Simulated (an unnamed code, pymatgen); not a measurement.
# InPt5N: diffraction from a script

Aim: the powder lines of InPt5N, from the structure by a short script. A made-up structure: cell and coordinates come from a PBEsol relaxation of a made-up starting structure.

Library: pymatgen 2026.9.24; kinematic powder neutron diffraction, constant wavelength, bound coherent scattering lengths of natural elements, Lorentz factor 1/(sin² θ cos θ), nuclear scattering alone.

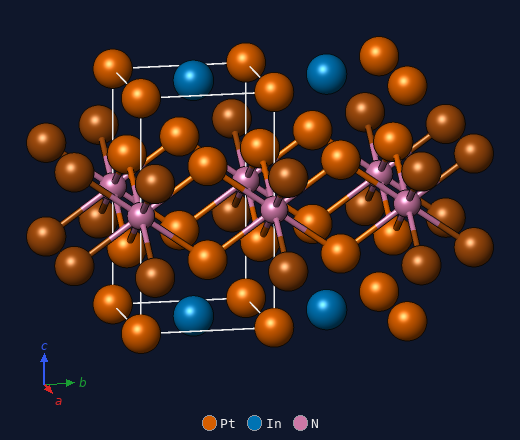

The cell (platinum orange, indium blue, nitrogen pink).

## Run 1: neutrons of λ = 1.594 Å (absorption by In left out)

Contents of sample.cif:

```cif
data_sample
_cell_length_a 3.87459
_cell_length_b 3.87459
_cell_length_c 6.87609
_cell_angle_alpha 90.0000
_cell_angle_beta 90.0000
_cell_angle_gamma 90.0000
_space_group_name_H-M_alt 'P4/mmm'
_space_group_IT_number 123
loop_
_space_group_symop_operation_xyz
  'x,y,z'
  '-x,-y,-z'
  '-y,x,z'
  'y,-x,-z'
  '-x,-y,z'
  'x,y,-z'
  'y,-x,z'
  '-y,x,-z'
  'x,-y,-z'
  '-x,y,z'
  '-y,-x,-z'
  'y,x,z'
  '-x,y,-z'
  'x,-y,z'
  'y,x,-z'
  '-y,-x,z'
loop_
_atom_site_label
_atom_site_type_symbol
_atom_site_fract_x
_atom_site_fract_y
_atom_site_fract_z
_atom_site_occupancy
  Pt1 Pt 0.000000 0.000000 0.000000 1
  Pt2 Pt 0.500000 0.000000 0.69896 1
  In1 In 0.500000 0.500000 0.000000 1
  N1 N 0.000000 0.000000 0.500000 1
```

File run.py:

```python
from pymatgen.analysis.diffraction.neutron import NDCalculator
from pymatgen.io.cif import CifParser

s = CifParser("sample.cif", occupancy_tolerance=1.01).parse_structures(primitive=False)[0]
print(s.composition.formula, "|", len(s), "sites | density %.3f g/cm^3" % s.density)
calc = NDCalculator(wavelength=1.594, debye_waller_factors={"Pt": 0.4, "In": 0.6, "N": 0.96})
pat = calc.get_pattern(s, two_theta_range=(10, 85))
print("two_theta,d_spacing,intensity,reflections")
for tt, d, i, hkls in zip(pat.x, pat.d_hkls, pat.y, pat.hkls):
    if i < 0.5:
        continue
    print(f"{tt:.3f},{d:.4f},{i:.2f}," + " ".join("(" + " ".join(map(str, h["hkl"])) + ")x%d" % h["multiplicity"] for h in hkls))
```

```console
$ python run.py
```

```text
In1 Pt5 N1 | 7 sites | density 17.763 g/cm^3
two_theta,d_spacing,intensity,reflections
13.312,6.8761,5.29,(0 0 1)x2
23.741,3.8746,12.28,(1 0 0)x4
26.808,3.4380,1.37,(0 0 2)x2
27.314,3.3756,1.16,(1 0 1)x8
33.824,2.7397,6.84,(1 1 0)x4
36.109,2.5716,10.82,(1 0 2)x8
36.498,2.5452,13.43,(1 1 1)x8
40.697,2.2920,12.92,(0 0 3)x2
43.675,2.1426,100.00,(1 1 2)x8
48.585,1.9373,53.71,(2 0 0)x4
50.607,1.8647,1.50,(2 0 1)x8
53.919,1.7580,17.31,(1 1 3)x8
54.769,1.7328,4.94,(2 1 0)x8
55.244,1.7190,6.43,(0 0 4)x2
56.356,1.6878,1.52,(2 0 2)x8
60.957,1.5713,4.08,(1 0 4)x8
62.005,1.5474,7.92,(2 1 2)x16
65.186,1.4796,23.08,(2 0 3)x8
66.370,1.4561,2.22,(1 1 4)x8
70.837,1.3752,4.33,(0 0 5)x2
71.155,1.3699,28.18,(2 2 0)x4
72.774,1.3435,0.77,(2 2 1)x8
76.209,1.2915,1.41,(3 0 0)x4
76.609,1.2858,15.07,(2 0 4)x8
77.554,1.2726,1.01,(2 2 2)x8
80.851,1.2291,24.17,(1 1 5)x8
81.155,1.2253,3.41,(3 1 0)x8
81.549,1.2204,5.12,(2 1 4)x16
82.478,1.2090,2.52,(3 0 2)x8
82.710,1.2063,7.33,(3 1 1)x16
```

Run time: 1.5 s on 4 threads of Arm Neoverse V1, on a shared host, peak memory 0.16 GiB.

30 lines are printed; the strongest is 112 at 43.67° (d = 2.143 Å).

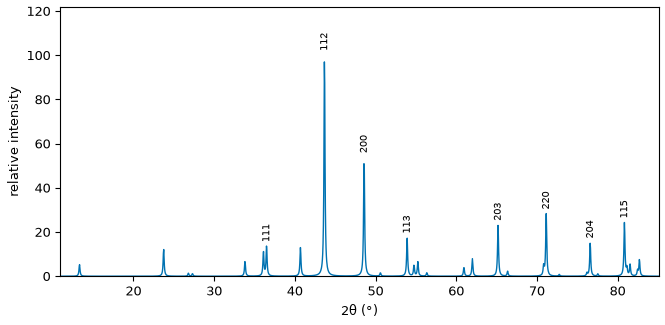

**Reading.** The cell of run 1 is tetragonal, P4/mmm. In the true structure no condition holds for general hkl: the lattice is primitive. The space group sets no further condition on zones or rows. Absences alone leave P4, P-4, P4/m, P422, P4mm, P-42m, P-4m2 and P4/mmm; intensities must choose among them.

[Logs are printed without paths, hosts, clocks, repeated set-up lines and the standing remarks that a program may print on its own settings, such as how far it seeks lower states.]

[A formula made up here can match a known compound.]
